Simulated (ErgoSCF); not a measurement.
# SiH2S (SMILES [SiH]S): levels of theory compared

We compute a comparison of 3 runs (HF/6-31G, HF/def2-SVP, PBE0/def2-SVP) of SiH2S. 

The results are computed with ErgoSCF 3.8.

3 further runs of the same task are left out: 2 that didn't finish, 1 set aside as unsound or not needed.

## 1. The system as given

SiH2S: 4 atoms, total charge 0, spin state singlet. SMILES: `[SiH]S`. The coordinates come from a PBE0-D4/def2-TZVP relaxation.

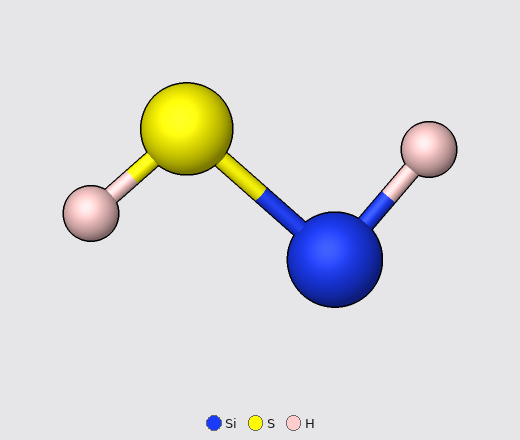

Viewed from a chosen angle; silicon blue, sulfur yellow, hydrogen pink.

## 2. The energy at HF/6-31G (run 1)

File input.ego:

```
set_nthreads(1)
molecule_inline
Si    -0.49662003    -2.03032175     0.30443488
S      0.35999283     1.81186941    -0.39041742
H      1.92279633    -2.25028587     1.85457722
H     -1.68128933     2.35459875    -1.80695612
EOF
tmpdir = "."
basis = "6-31G"
scf.max_number_of_iterations = 120
scf.use_diagonalization = 1
scf.output_mulliken_pop = 1
run "HF"
```

The basis set 6-31G is read from a file made from the Basis Set Exchange's data (not shown).

Started as:

```sh
$ ergo input.ego
```

The program printed:

```text
[...]
INSC SCF_general constructor, number of basis functions: 30
[...]
INSC Energy   1 =       -479.99041426237
[...]
INDE E_LUMO =          0.00893078716
[...]
INSC Energy  13 =       -687.49686528336  ( diff     -0.000000000001819 )
[...]
RESC CONVERGED after  13 iterations.
RESC FINAL ENERGY:       -687.49686528336
[...]
INSC SCF: dipole_moment_x [atomic units] =      -0.37512446
INSC SCF: dipole_moment_y [atomic units] =      -0.38753436
INSC SCF: dipole_moment_z [atomic units] =      -0.10604860
[...]
```

Wall time 2.4 s (1 thread of AMD EPYC 7B13 (Zen 3), shared host); peak memory 0.26 GiB.

## 3. A single-point energy at HF/def2-SVP (run 2)

File run.inp:

```
set_nthreads(1)
scf.use_diagonalization = 1
basis = "def2-SVP"
scf.output_mulliken_pop = 1
tmpdir = "."
scf.max_number_of_iterations = 120
molecule_inline Angstrom
Si      -0.262800      -1.074400       0.161100
S        0.190500       0.958800      -0.206600
H        1.017500      -1.190800       0.981400
H       -0.889700       1.246000      -0.956200
EOF
run "HF"
```

The basis set def2-SVP is read from a file made from the Basis Set Exchange's data (not shown).

Started as:

```sh
$ ergo < run.inp
```

The program printed:

```text
[...]
INSC SCF_general constructor, number of basis functions: 46
[...]
INSC Energy   1 =       -359.22087164258
[...]
INDE E_LUMO =          0.02884389826
[...]
INSC Energy  14 =       -687.38992795361  ( diff     -0.000000000031264 )
[...]
RESC CONVERGED after  14 iterations.
RESC FINAL ENERGY:       -687.38992795361
[...]
INSC SCF: dipole_moment_x [atomic units] =      -0.25395089
INSC SCF: dipole_moment_y [atomic units] =      -0.05600179
INSC SCF: dipole_moment_z [atomic units] =      -0.13723650
[...]
```

Run time: 4.5 s. Hardware: 1 thread of AMD EPYC 7B13 (Zen 3), shared host; peak memory 0.26 GiB.

## 4. The energy at PBE0/def2-SVP (run 3)

File run.inp:

```
set_nthreads("env")
scf.use_diagonalization = 1
XC.angint = 41
XC.radint = 1e-11
scf.output_mulliken_pop = 1
scf.max_number_of_iterations = 120
tmpdir = "."
XC.sparse_mode = 0
basis = "def2-SVP"
molecule_inline Angstrom
Si      -0.262800      -1.074400       0.161100
S        0.190500       0.958800      -0.206600
H        1.017500      -1.190800       0.981400
H       -0.889700       1.246000      -0.956200
EOF
run "PBE0"
```

The basis set def2-SVP is read from a file made from the Basis Set Exchange's data (not shown).

Started as:

```sh
$ ergo run.inp
```

The program printed:

```text
[...]
INDF Weighted mixed functional:
[...]
INSC Energy   1 =       -366.32079643612
[...]
INDE E_LUMO =         -0.08968934693
[...]
INSC Energy  17 =       -688.38318342165  ( diff      0.000000000000909 )
[...]
RESC CONVERGED after  17 iterations.
RESC FINAL ENERGY:       -688.38318342165
[...]
INSC SCF: dipole_moment_x [atomic units] =      -0.22075358
INSC SCF: dipole_moment_y [atomic units] =       0.09373081
INSC SCF: dipole_moment_z [atomic units] =      -0.16441609
[...]
```

Run time: 8.1 s. Hardware: 1 thread of AMD EPYC 7B13 (Zen 3), shared host; peak memory 0.26 GiB.

## 5. The series

| run | level | integration grid | radint | energy (Eh) | dipole moment (D) | wall time |
| --- | --- | --- | --- | --- | --- | --- |
| 1 | HF/6-31G | – | – | -687.496865 | 1.40 | 2.4 s |
| 2 | HF/def2-SVP | – | – | -687.389928 | 0.75 | 4.5 s |
| 3 | PBE0/def2-SVP | Turbo | 1e-11 | -688.383183 | 0.74 | 8.1 s |

## 6. Summary of results

```
            quantity          value
 run 3: total energy  -688.38318 Eh
run 3: dipole moment         0.74 D
```

What this shows: The dipole moment (its size) runs from 0.74 D (PBE0/def2-SVP) to 1.40 D (HF/6-31G). The two ends differ in method and basis. All runs together took 15 s, the longest 8.1 s.
